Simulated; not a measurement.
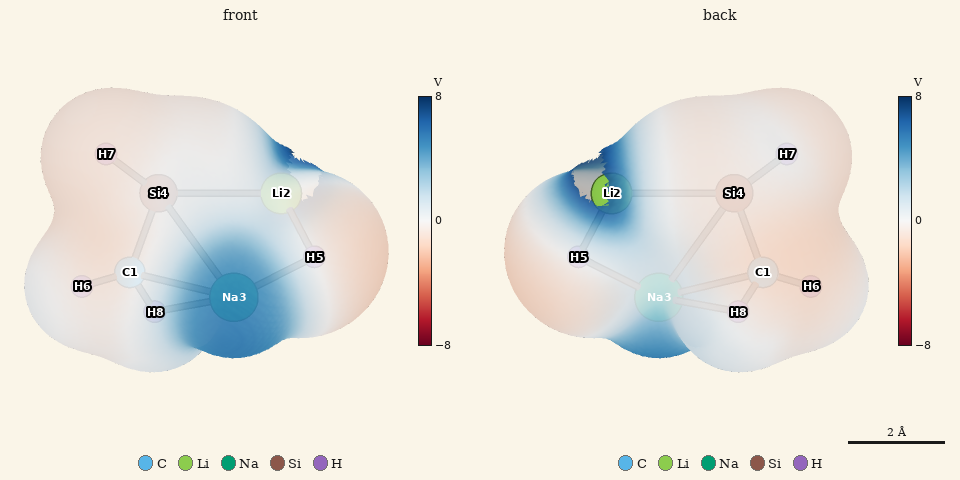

Figure. CH₄LiNaSi. The electrostatic potential painted on the density surface at 0.002 e/bohr³, seen from the front and from behind; red is negative and blue positive.

Geometry: r2SCAN-D4/def2-SVP.

These are results of an electronic-structure code, isolated molecule in a Gaussian basis; Kohn-Sham density functional theory, functional PBE0, not measurements.

```yaml
atoms:
  - { symbol: C, position_ang: [-0.4462, -1.1081, 0.2102] }
  - { symbol: Li, position_ang: [1.2989, 1.1433, -2.0038] }
  - { symbol: Na, position_ang: [1.2014, 0.7919, 0.9268] }
  - { symbol: Si, position_ang: [-0.8365, -0.0709, -1.1737] }
  - { symbol: H, position_ang: [2.3305, 1.5117, -0.6669] }
  - { symbol: H, position_ang: [-1.1811, -1.5673, 0.8874] }
  - { symbol: H, position_ang: [-2.3387, 0.1425, -1.0580] }
  - { symbol: H, position_ang: [0.5573, -1.5612, 0.3179] }
```

### Where is the surface potential most negative and most positive?

The most negative region (about −1.6 V) lies over H5, the most positive (about +6.6 V) over Li2.

### How polar is the molecule by this calculation?

Its dipole moment is 3.19 D.

The run behind this (8 atoms in its input) took 8.7 s of wall time on one thread of Arm Neoverse V2. Command: `dft run input.yaml --threads 1 --pin off --max-ram 2610MiB --events-out events.jsonl --progress --plain --runs-dir runs`. The host was shared, so the time is rough. The program was a development build.
